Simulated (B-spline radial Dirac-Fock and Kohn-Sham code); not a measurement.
Atomic Po in the configuration [Xe] 4f14 5d10 6s1 6p5, which is not the ground configuration. The calculation used Thomson × f² and Klein–Nishina × S on Dirac–Fock densities, without anomalous dispersion (a B-spline radial code).

What should this plot look like? Coherent and incoherent photon scattering cross sections against photon energy, computed at the marked points and joined by straight lines.

Coherent scattering falls from 4500 b at 1.00 keV to 23.0 b at 200 keV. Incoherent scattering is largest at 100 keV among the points computed (34.8 b), and it overtakes the coherent part between 100 keV and 200 keV.

The computed plot:

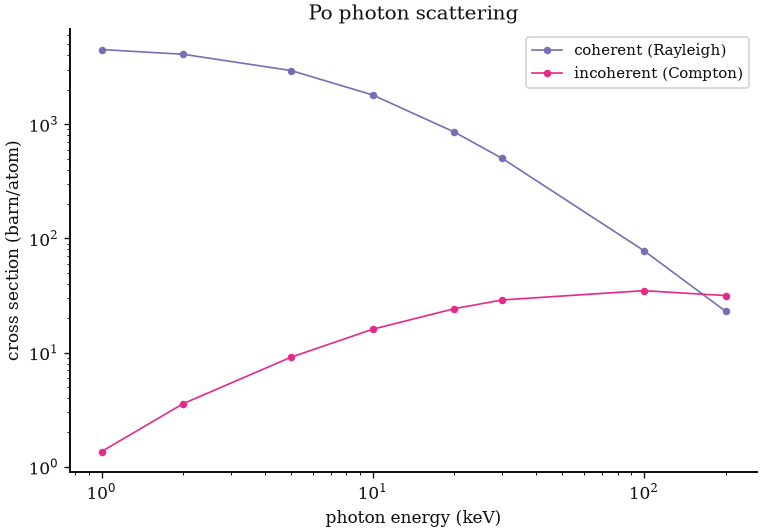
